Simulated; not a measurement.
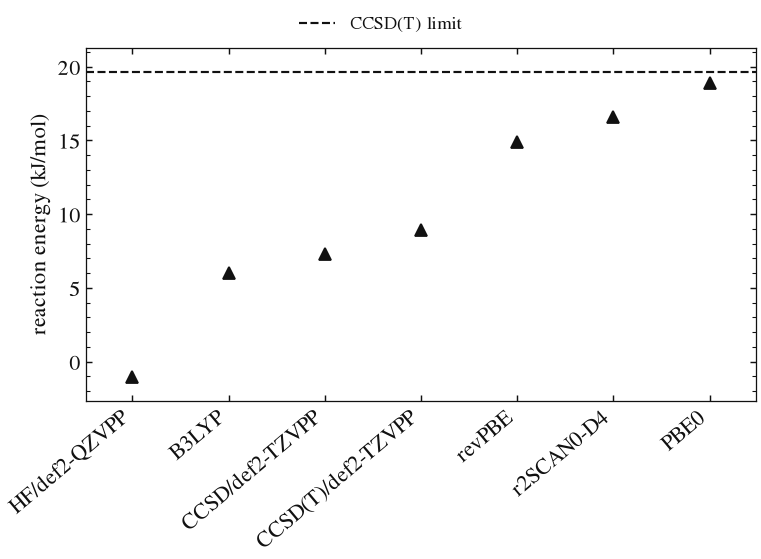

Electronic reaction energy of GeH₂IF ([F][GeH2][I]) + HF (F) → GeH₂F₂ ([F][GeH2][F]) + HI (I) (SMILES in brackets) at several levels (functionals in def2-TZVPP unless a basis is named), isolated molecules at PBE0-D4 triple-zeta geometries, minima by their frequencies, no zero-point or thermal terms. The line is frozen-core CCSD(T) at the basis limit (MP2 extrapolated from triple and quadruple zeta, plus CCSD(T) less MP2 in a smaller set). No dispersion term is added to B3LYP, revPBE and PBE0. The distance of CCSD/def2-TZVPP and CCSD(T)/def2-TZVPP to the limit includes basis error. Core potentials past Kr. The limit lies 10.7 kJ/mol from CCSD(T)/def2-TZVPP, so the line itself is uncertain by a part of that.

> Which level comes closest to the line (CCSD(T) limit), and which misses most?

Closest PBE0 (18.9 kJ/mol), against 19.6 kJ/mol; farthest HF/def2-QZVPP (−1.0 kJ/mol).

> Give the values.

```csv
level,kJ/mol,less CCSD(T) limit
HF/def2-QZVPP,−1.0,−20.7
B3LYP,6.0,−13.6
CCSD/def2-TZVPP,7.3,−12.3
CCSD(T)/def2-TZVPP,8.9,−10.7
revPBE,14.9,−4.7
r2SCAN0-D4,16.6,−3.0
PBE0,18.9,−0.7
CCSD(T) limit,19.6,0.0
```

Known limits of this run: no scalar relativity up to krypton; outer-core shells are correlated without core-valence functions, which makes the correlated values less sure; spin-orbit coupling is left out, and with I it can shift these values.
